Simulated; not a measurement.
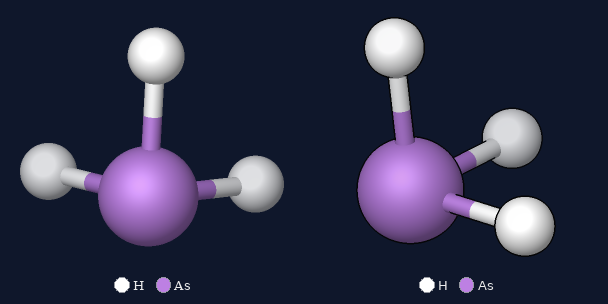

The same structure drawn twice, from different directions.

Computed geometry: PBE0-D4/def2-TZVP optimisation.

**What is the molecular formula?**

AsH₃, 4 atoms: 1 arsenic and 3 hydrogen.

**How many atoms are distinct by symmetry?**

2: 3 H, 1 As.

**Count the bonded pairs by element.**

3 As–H. Sticks follow a distance rule.

The parts below concern this one geometry. Atoms keep their numbers from picture to picture.

**Electronic properties**

Method: RKS PBE0-D4/def2-TZVP.

**What is the dipole moment?**

0.34 D.

**What is the harmonic zero-point energy?**

57.6 kJ/mol.

**Thermal motion**

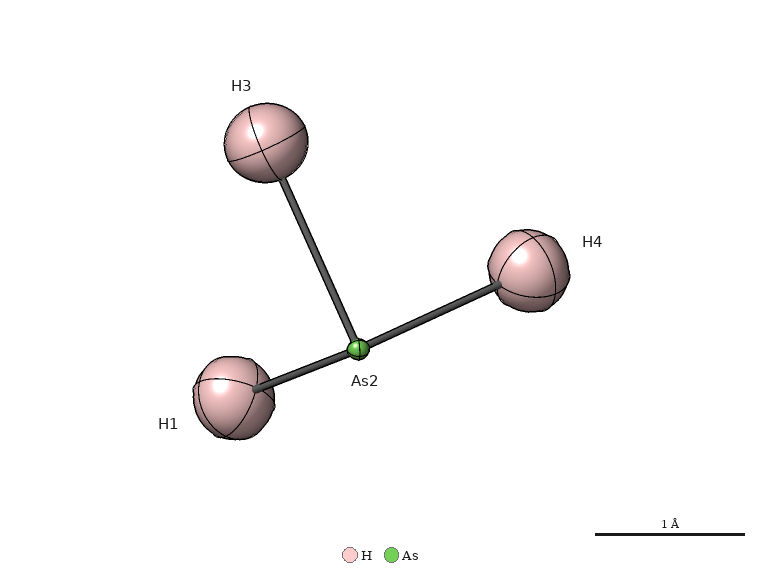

Displacement ellipsoids at the 50 % level, enlarged 2 times, from the internal vibrations of the free molecule (harmonic, no overall translation or rotation; no half-axis is drawn under 0.075 Å). Vibrations computed with RKS PBE0-D4/def2-TZVP. Temperature: 298 K.

Give the displacement parameters, one line for each set of equivalent atoms.

| atom | U_eq (Å²) | rms amplitudes (Å) |
| --- | --- | --- |
| H1, H3, H4 | 0.0082 | 0.086, 0.092, 0.093 |
| As2 | < 0.00001 | 0.002, 0.002, 0.003 |

**Charges**

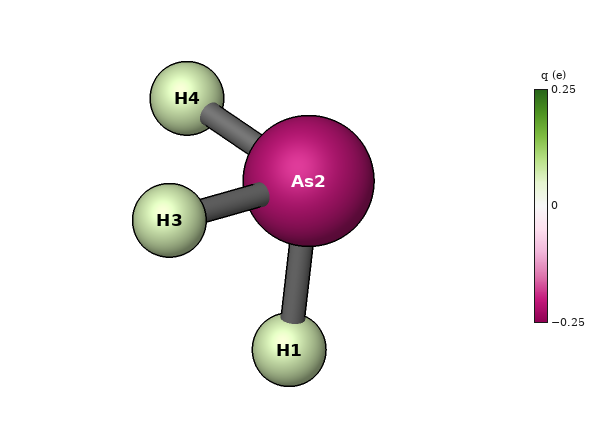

Atoms are coloured by their Mulliken charges. Method: RKS PBE0-D4/def2-TZVP.

Give the Mulliken charges atom by atom.

```tsv
atom	value (e)
H1	0.07
As2	−0.21
H3	0.07
H4	0.07
```

Mulliken values depend strongly on the basis set and can even reverse the polarity of a bond.

Wall-clock times with 4 atoms in the input: PBE0-D4/def2-TZVP relaxation, 1.3 s; PBE0-D4/def2-TZVP vibrational analysis, 4.4 s. They ran on 8 threads of Arm Neoverse V2. Launch command: `dft run in.yaml --threads 8 --pin off --events-out ev --progress --plain --max-ram 19148MiB`. The times give a sense of scale, and aren't a controlled comparison. The hosts were shared, so the times are rough. The program was a development build.
